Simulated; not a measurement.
# 2H-ZrCl₂ 3 layers, 2H (AA') from above and from the side

2H-ZrCl₂ 3 layers, 2H (AA'); a = 3.375 Å in the plane. This is the relaxed structure, by PBE with D3(BJ) dispersion.

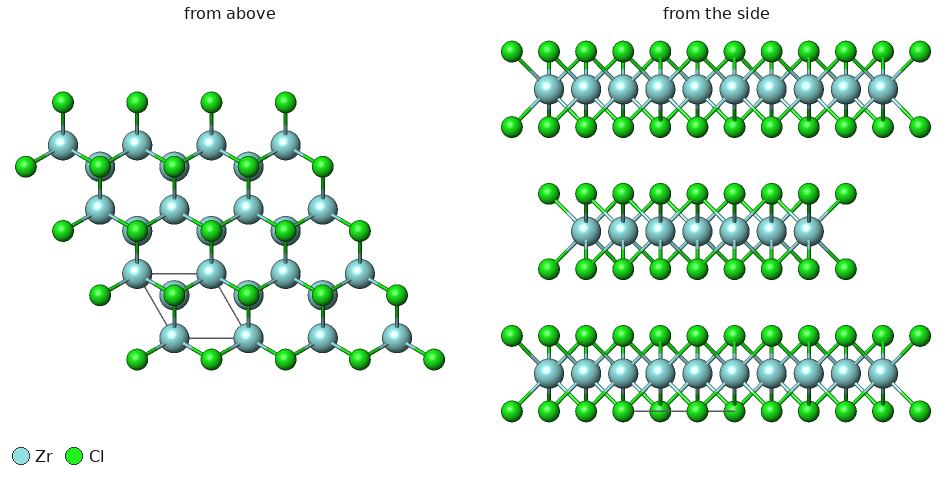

Three layers lie on one another. The gap between them, from the highest nuclei of one to the lowest of the next, measures 3.03 Å, and no bonds cross it. The closest atoms on its two sides are 3.61 Å apart. Each Zr has six Cl neighbours, 2.59–2.60 Å away, at the corners of a trigonal prism. Seen from above, the lower neighbours of Zr hide right under the upper ones, as in any trigonal prism that stands upright.

Measured cost: 2.9 min on 4 threads of Intel Xeon at 2.70GHz, shared host (cell relaxation, PBE-D3(BJ), ZrCl2, 9 atoms, k-mesh 12×12×1, cutoff 420 eV).
